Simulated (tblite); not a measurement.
Run report: C₃H₆N₂OSi₂, frequency calculation

The run: frequency calculation of C₃H₆N₂OSi₂. Method and program: GFN2-xTB harmonic vibrations, gas phase (tblite 0.8.0).

It belongs to a series of runs on one base structure; here: H on Si replaced by OSiH3.

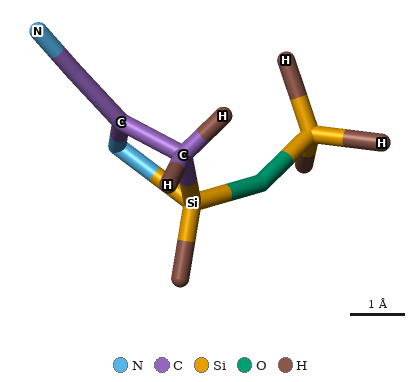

The input geometry (stick view, seen at a tilt).

### Input
```
{"job": {"kind": "ir", "xc": "GFN2-xTB", "basis": "xTB"}, "charge": 0, "multiplicity": 1}
N     -1.611380     3.569980     1.578614
C     -1.267647     2.690423     0.927739
C     -0.902945     1.561552     0.162193
N      0.077793     1.508862    -0.666004
Si    -0.270023    -0.188523    -1.116535
O      0.847960    -1.258064    -0.692859
Si     2.161342    -1.819122     0.100715
C     -1.609577     0.235997     0.205621
H     -0.648142    -0.438018    -2.489016
H      3.222924    -1.854970    -0.898939
H      2.466304    -0.923383     1.213601
H      1.736417    -3.141261     0.553718
H     -2.656439     0.295603    -0.083885
H     -1.547265    -0.239550     1.182871
```

The first line tells a small driver script what to run in tblite; the rest is the geometry in Å.

Hardware: 1 CPU thread, shared host.

Run as:
```bash
OMP_NUM_THREADS=1 python <driver script> task.json out
```

### Output
```
mode    cm-1     km/mol
  1      18.2      1.04
  2      30.1      1.04
  3      40.2      5.11
  4      90.8      2.90
  5     132.9      8.38
  6     185.2      3.65
  7     209.3      2.61
  8     323.4     29.06
  9     428.7     25.38
 10     513.8     19.00
 11     539.9     15.35
 12     542.6     57.68
 13     559.6     41.27
 14     597.0     37.40
 15     613.7     66.47
 16     636.5     51.14
 17     680.1     60.92
 18     734.5    132.22
 19     757.4    189.86
 20     772.6    215.22
 21     794.7    394.20
 22     816.4    257.35
 23     918.7     23.13
 24    1013.1      1.31
 25    1094.7    232.94
 26    1118.9    582.28
 27    1226.1     38.49
 28    1422.3     19.94
 29    1594.2     80.01
 30    2268.7    344.72
 31    2279.9    269.35
 32    2298.0    141.90
 33    2360.5     86.77
 34    2413.4    295.87
 35    2992.1     21.21
 36    3004.0     18.69
```

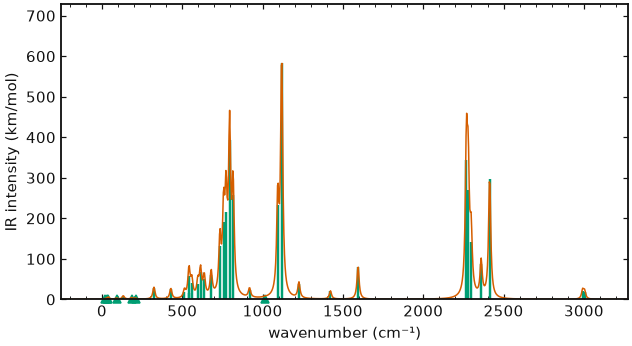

Harmonic infrared spectrum, unscaled: sticks (degenerate modes added up, dark ones marked on the axis) with a Lorentzian envelope of 16 cm⁻¹ full width, scaled to the tallest stick. 36 modes from 18 to 3004 cm⁻¹, none imaginary. The strongest line is at 1119 cm⁻¹ (582 km/mol).

### Results in brief

- outcome: converged
- total energy: −622.4591 eV
- zero-point energy: 51.4960 kcal/mol
- wall time: 0.87 s
- peak memory: 0.18 GiB

Hardware used: one thread of Arm Neoverse N1. The machine was shared with other jobs.
